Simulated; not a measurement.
# Ligand exchange: In(CH3)(SH)2 + GaH(CH3)(SH) → In(SH)3 + GaH(CH3)2

Species: In(CH3)(SH)2, singlet; GaH(CH3)(SH), singlet; In(SH)3, singlet; GaH(CH3)2, singlet. The partners trade CH3 for SH: In–CH3 and Ga–SH bonds give way to In–SH and Ga–CH3.

Shapes, held fixed at every level: PBE0-D4/def2-TZVP. Flexible molecules stand in one conformer, not always the lowest. Programs: an electronic-structure code. Electronic energies: no zero-point or thermal term.

```
                level                    kind  ΔE (kJ/mol)  less CCSD(T)/def2-TZVPP
          HF/def2-SVP            Hartree–Fock        +13.5                     -5.8
        HF/def2-TZVPP            Hartree–Fock        +14.1                     -5.2
    PBE-D4/def2-TZVPP                     GGA        +19.6                     +0.3
r2SCAN0-D4/def2-TZVPP           global hybrid        +18.3                     -1.0
   wB97M-V/def2-TZVPP  range-separated hybrid        +17.2                     -2.1
       MP2/def2-TZVPP     perturbation theory        +19.3                      0.0
   CCSD(T)/def2-TZVPP   coupled cluster or CI        +19.3                      0.0
```

The highest level, CCSD(T)/def2-TZVPP, gives ΔE = +19.3 kJ/mol; the levels span +13.5 to +19.6. The column of differences is taken from that level and isn't an error. No measured value is set beside it here. For atoms past krypton def2 sets carry core potentials with scalar relativity. Relativity is left out for Ga unless named. Correlated rows may include outer-core shells of Ga, In, which these sets cover unevenly.

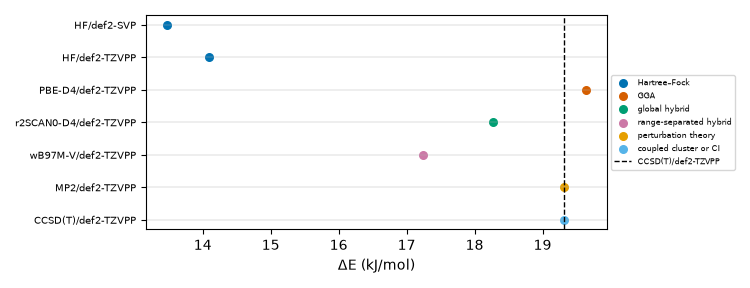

The values of the table, level by level.

Cost: 22 timed runs behind this (inputs of 7 to 10 atoms) took 1.4 s to 2 min of wall time each (median 6.3 s), on 2 to 4 threads of Intel Xeon Platinum 8375C or Intel Xeon Platinum 8488C (where recorded). Of these: PBE-D4/def2-TZVPP single point (4 runs, 7 to 10 atoms), 1.4 to 3.4 s each; PBE0-D4/def2-TZVP vibrational analysis (2 runs, 7 to 8 atoms), 69 s to 2 min each. The times give a sense of scale, and aren't a controlled comparison. Some hosts were shared, so the times are rough. The program was a development build.
